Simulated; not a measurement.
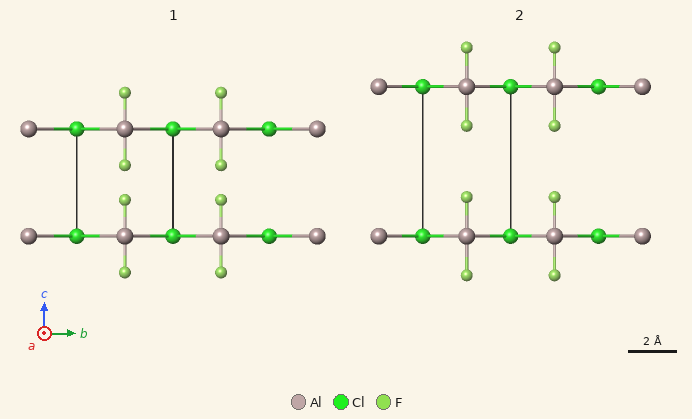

Two geometries of solid AlClF$_{2}$ (a generated structure, set up in P4/mmm) (coarse preliminary run), drawn at one scale. One is the start of a relaxation, the other its converged end. The picture is a ball-and-stick view of the cell of the calculation, repeated 1 × 2 × 1 with one cell outlined, seen along the a axis.

Theory: DFT PBE, scalar-relativistic, plane waves, PAW. (plane-wave cutoff 420 eV; k-point mesh 4 × 4 × 4; occupations gaussian; smearing width 0.1 eV; no spin polarisation; cell and atoms relaxed; force threshold 0.04 eV/Å; at most 70 steps)

Which geometry has the lower energy?

Answer. Structure 2 is the relaxed one. Over 12 accepted moves (15 points after the start) the energy falls by 1654 meV per atom. The largest force component goes from 16 to 0.0051 eV/Å. The pressure goes from 36.83 to 0.13 GPa. At 3 points the geometry stayed and the basis and grid were re-selected for the new cell (energy shift of 59.1 meV per atom at most each time). The largest moves relative to the cell, 0.48 Å, are those of F atoms. Cl and Al stay in place. The volume changes by +16.4 %, with a = b 4.032 → 3.683 Å (−8.7 %), c 4.493 → 6.266 Å (+39.5 %). Some distances before and after: F–F 1.453 → 2.985 Å, Al–Cl 2.851 → 2.604 Å, Al–F 1.520 → 1.640 Å. The space group stays P4/mmm (No. 123).

Timing: the PBE cell relaxation behind this (4 atoms in its input) took 23 s of wall time on one thread of Arm Neoverse V2, with a peak memory of 0.32 GiB. The command was `dft run input.yaml --threads 1 --pin off --max-ram 2560MiB --backend cpu --events-out ev --progress --plain --runs-dir out`. The host was shared, and the program was a development build.
